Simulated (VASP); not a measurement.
# The band structure of 2H-WSe₂ monolayer

2H-WSe₂ monolayer, with a = 3.295 Å in the plane. The bands below were calculated in VASP with the r²SCAN functional (a plane-wave cutoff of 350 eV and 12 × 12 × 1 k-points). Dots are the computed points. Zero is the top of the valence band.

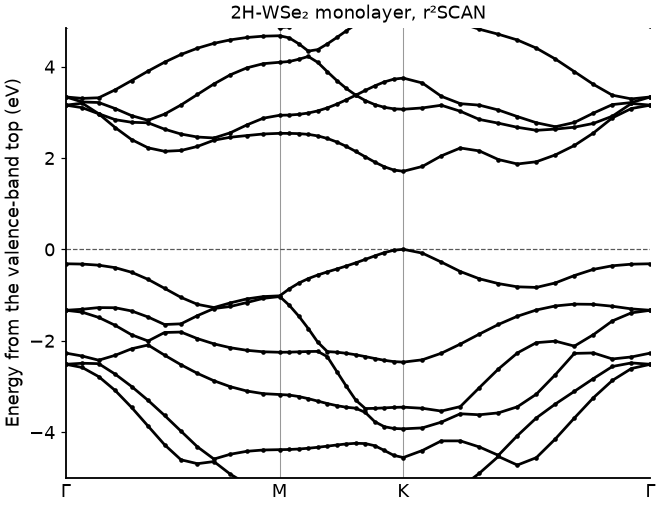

Both band edges lie at K on this path. The smallest gap on the path, 1.71 eV, is a vertical one to within 0.01 eV. Spin–orbit coupling is left out.

| point | highest filled (eV) | lowest empty (eV) | difference (eV) |
| --- | --- | --- | --- |
| Γ | −0.32 | 3.16 | 3.47 |
| M | −1.02 | 2.54 | 3.56 |
| K | 0.00 | 1.71 | 1.71 |

The run (VASP, SCF and bands, r2SCAN+rVV10, WSe2, 3 atoms, k-mesh 12×12×1, cutoff 350 eV) took 50 s on 4 MPI ranks of AMD EPYC 9R45 (Zen 5), shared host.
